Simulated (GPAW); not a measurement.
# Eigenchannels: one Ga atom in a Zr chain

The transmission of one Ga atom in a Zr chain is taken apart here into eigenchannels, independent ways through the junction (PBE in GPAW, DZP basis). They are numbered by size at each energy, so that one number can stand for different waves at different energies. The atoms stand where they were built, without relaxation. Both spins are treated alike.

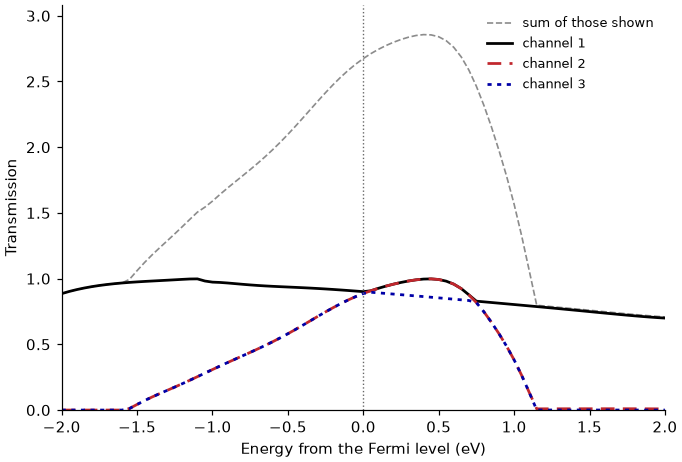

At the Fermi level channel 1, channel 2 and channel 3 pass 0.90, 0.89 and 0.89 of an electron wave for each spin. In this window channel 2 passes more than a tenth only between −1.35 and 1.10 eV. The leads are straight, evenly spaced chains, which a free chain of such atoms needn't be.

Unless a measurement is named, the values are calculated.

Cost of the run (GPAW, transmission, PBE, LCAO, Zr12Ga, 13 atoms, k-mesh 1×1×3, basis dzp, transverse mesh 1×1): 2.5 min of wall time on 1 thread of Intel Xeon Platinum 8488C (Sapphire Rapids), shared host.
